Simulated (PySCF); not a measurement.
Run report: CoO2, frequency calculation

- system: CoO2, multiplicity 2
- method: UKS-based PBE0, Co def2-TZVP, O def2-TZVP; non-relativistic Hamiltonian; density fitting (PySCF 2.14.0)

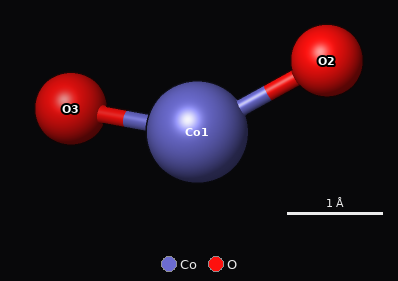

Figure 1. The input geometry (ball-and-stick view, seen at a tilt; atoms are numbered from 1 in the order of the input). Sticks mark near contacts. Bond lengths as drawn: Co–O 1.55 to 1.58 Å.

The input
```python
from pyscf import gto, scf, dft
mol = gto.M(atom='''
Co    -0.005422     0.000000    -0.194225
O      1.476222    -0.000000     0.363661
O     -1.456245    -0.000000     0.351960''',
    basis={'Co': 'def2-TZVP', 'O': 'def2-TZVP'},
    charge=0, spin=1)
mf = dft.UKS(mol, xc='PBE0')
mf.grids.atom_grid = (75, 302)
aux = {'Co': 'def2-universal-JKFIT', 'O': 'def2-universal-JKFIT'}
mf = mf.density_fit(auxbasis=aux)
mf.conv_tol = 1e-09
mf.diis_space = 10
mf.max_cycle = 60
mf.verbose = 4
mf.kernel()
```

The script is an equivalent of the set-up of the self-consistent field. The run itself was carried out by a driver, which started from the orbitals of the step before it where there was one and computed the further properties.

Launch command:
```bash
OMP_NUM_THREADS=4 python axn.py task.json out
```

What the program printed
```
init E= -1532.77328244004
  alpha nocc = 22  HOMO = -0.319167872554173  LUMO = -0.139420408072173
  beta  nocc = 21  HOMO = -0.329959261712304  LUMO = -0.163609923110708
  HOMO = -0.319167872554  LUMO = -0.163609923111  gap/eV = 4.23295
cycle= 1 E= -1532.77328243935  delta_E= 6.85e-10  |g|= 5.74e-05  |ddm|= 1.89e-05
  alpha nocc = 22  HOMO = -0.319159783302535  LUMO = -0.13940323623471
  beta  nocc = 21  HOMO = -0.329942423604708  LUMO = -0.163595428414773
  HOMO = -0.319159783303  LUMO = -0.163595428415  gap/eV = 4.23312
cycle= 2 E= -1532.77328241384  delta_E= 2.55e-08  |g|= 0.000345  |ddm|= 0.000106
  alpha nocc = 22  HOMO = -0.319166796009039  LUMO = -0.139417529500215
  beta  nocc = 21  HOMO = -0.329956852998983  LUMO = -0.16360773988932
  HOMO = -0.319166796009  LUMO = -0.163607739889  gap/eV = 4.23298
cycle= 3 E= -1532.77328243997  delta_E= -2.61e-08  |g|= 1.71e-05  |ddm|= 9.05e-05
  alpha nocc = 22  HOMO = -0.319166643988275  LUMO = -0.139417948914003
  beta  nocc = 21  HOMO = -0.329956822495372  LUMO = -0.163607767563454
  HOMO = -0.319166643988  LUMO = -0.163607767563  gap/eV = 4.23297
cycle= 4 E= -1532.7732824401  delta_E= -1.26e-10  |g|= 1.34e-06  |ddm|= 7.43e-06
  alpha nocc = 22  HOMO = -0.319166696426109  LUMO = -0.139418122687708
  beta  nocc = 21  HOMO = -0.329956907998676  LUMO = -0.163607789696321
  HOMO = -0.319166696426  LUMO = -0.163607789696  gap/eV = 4.23297
cycle= 5 E= -1532.7732824401  delta_E= -1.14e-12  |g|= 1.05e-06  |ddm|= 2.61e-06
  alpha nocc = 22  HOMO = -0.319166591378149  LUMO = -0.139418188557205
  beta  nocc = 21  HOMO = -0.329956865268864  LUMO = -0.163607740533098
  HOMO = -0.319166591378  LUMO = -0.163607740533  gap/eV = 4.23297
Extra cycle  E= -1532.77328244011  delta_E= -1.11e-11  |g|= 1.67e-06  |ddm|= 3.17e-06
converged SCF energy = -1532.77328244011  <S^2> = 1.4512176  2S+1 = 2.6086147
```

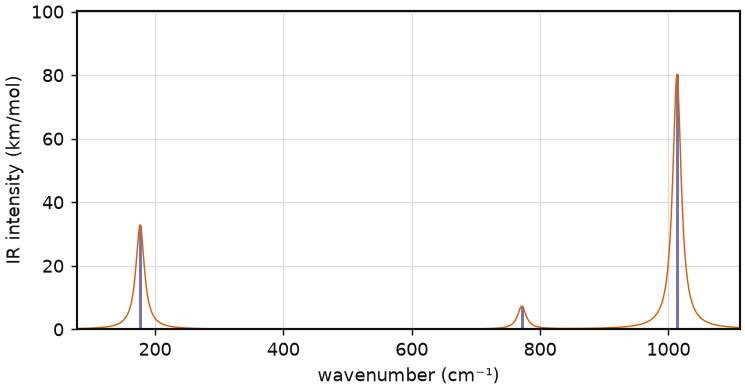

Figure 2. Harmonic infrared spectrum, unscaled: sticks (degenerate modes added up, dark ones marked on the axis) with a Lorentzian envelope of 16 cm⁻¹ full width, scaled to the tallest stick. 3 modes from 177 to 1013 cm⁻¹, none imaginary. The strongest line is at 1013 cm⁻¹ (80 km/mol). All modes, in cm⁻¹ (km/mol): 177 (33), 772 (7.2), 1013 (80).

Key numbers

```tsv
quantity	value
outcome	converged
total energy	−1532.773282 hartree
⟨S²⟩	1.451
zero-point energy	0.004469 hartree
dipole moment	2.28 D
wavenumbers, lowest and highest	177 and 1013 cm⁻¹
hardware	4 threads of Arm Neoverse V1, 24 GiB of memory available, shared host
wall time	63 s (CPU time 3.4 min)
peak memory	1 GiB
```

Remarks

Checks after the run noted: spin contamination. ⟨S²⟩ is 1.45 against 0.75 for a pure state: the solution is spin-contaminated.
